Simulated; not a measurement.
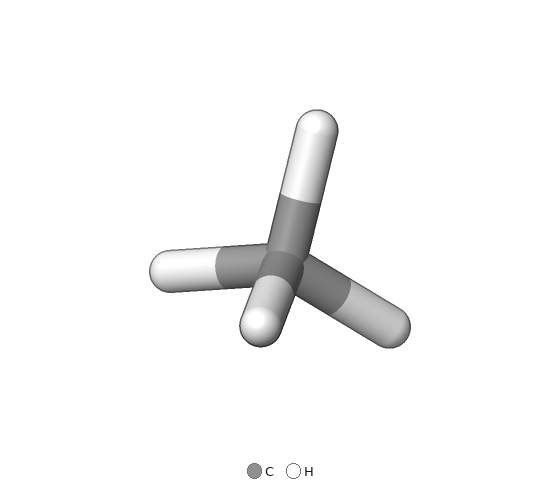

A stick model of a molecule. Every bond is drawn as one stick, whatever its order.

The computed structure is the end point of a PBE0-D4/def2-TZVP optimisation.

Description:

Formula CH4. The point group is Td. Coordination: 1 C tetrahedral.

More results for the same structure follow; atom numbers are the same in all pictures, views and colours differ.

## Geometry

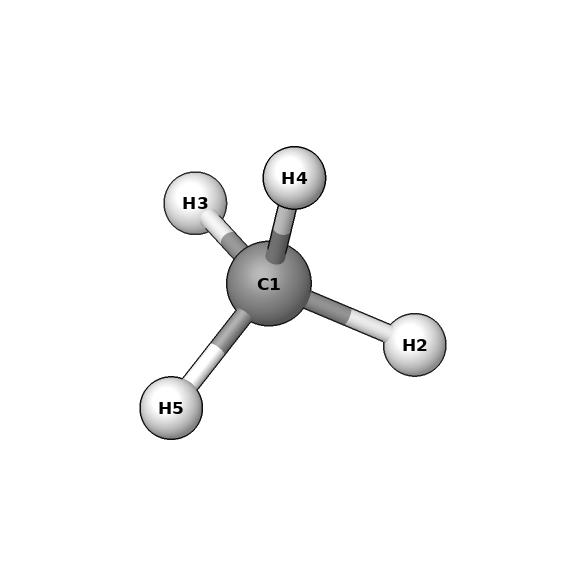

The atoms are numbered.

Estimate the angles H2–C1–H3.

```csv
angle,degrees
H2–C1–H3,109.5
```

## Electronic properties

Method: RKS PBE0-D4/def2-TZVPP.

> What is the HOMO energy (Kohn–Sham orbital)?

−10.98 eV.

> What is the HOMO–LUMO gap?

12.68 eV.

## Vibrations

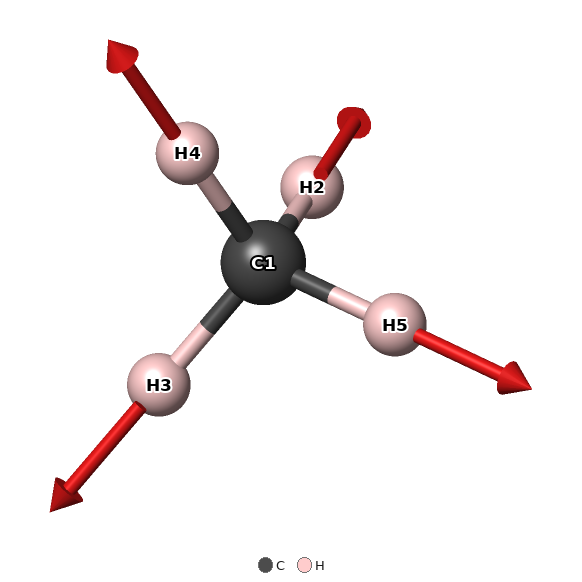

The arrows show one normal mode. Harmonic vibrations computed with RKS PBE0-D4/def2-TZVP at a stationary point of the same level.

> Describe the motion.

Mostly in-phase stretching of 4 C–H bonds.

> At what wavenumber does it lie?

3047 cm⁻¹; it is mode 6 of 9 counted from the lowest.

## Charges

The questions are on Mulliken charges. Properties computed with RKS PBE0-D4/def2-TZVP.

Give the Mulliken charges atom by atom.

```json
{"atom": "C1", "value (e)": "−0.53"}
{"atom": "H2", "value (e)": "0.13"}
{"atom": "H3", "value (e)": "0.13"}
{"atom": "H4", "value (e)": "0.13"}
{"atom": "H5", "value (e)": "0.13"}
```

Mulliken values depend strongly on the basis set and can even reverse the polarity of a bond.

Wall times with 5 atoms in the input: PBE0-D4/def2-TZVPP, 0.71 s; PBE0-D4/def2-TZVP relaxation, 2.4 s; PBE0-D4/def2-TZVP vibrational analysis, 3.4 s. They ran on 4 threads of AMD EPYC. Launch command: `dft run in.yaml --threads 4 --pin off --events-out ev --progress --plain --max-ram 9574MiB`. The times give a sense of scale, and aren't a controlled comparison. The hosts were shared with other jobs. The program was a development build.
